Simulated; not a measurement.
Given this structure:

```
Cm As
1.0
     5.82117    0.00000    0.00000
     0.00000    5.82117    0.00000
     0.00000    0.00000    5.82117
Cm As
4 4
Direct
  0.50000 0.00000 0.00000
  0.50000 0.50000 0.50000
  0.00000 0.00000 0.50000
  0.00000 0.50000 0.00000
  0.00000 0.00000 0.00000
  0.00000 0.50000 0.50000
  0.50000 0.00000 0.50000
  0.50000 0.50000 0.00000
```

### What crystal do these data define?

The stoichiometry is CmAs. It takes space group Fm-3m (No. 225) on a face-centred cubic lattice. The structure is of the kind named rock salt (NaCl type). One cell contains 4 Cm, 4 As, 8 atoms in all. The coordination shell of Cm holds six As in an octahedral arrangement at 2.91 Å. Each As atom has six Cm in an octahedral arrangement at 2.91 Å around it. The bonds build a three-dimensional framework.

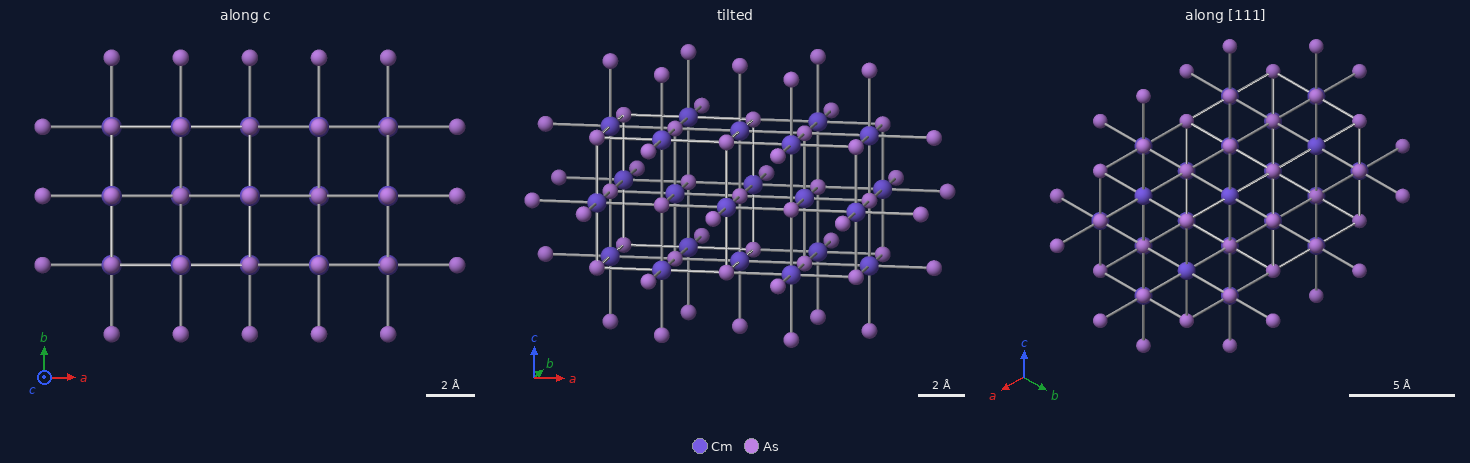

Ball-and-stick drawing of the structure, looking along the c axis, slightly off an axis and along [111]. A 2×1×1 array of cells is drawn; the conventional unit cell has the solid edges. Some neighbours outside the box are added.

Origin of the cell: a structure type known for this compound. The cell was then strained or its atoms displaced on purpose. It went into a calculation with the program.

Cost: the PBEsol single point behind this (2 atoms in its input) took 1.3 s of wall time on 8 threads of Arm Neoverse V2. Command: `dft run input.yaml --threads 8 --pin off --max-ram 12288MiB --backend cpu --events-out ev --progress --plain --runs-dir out`. The host was shared, and the program was a development build.
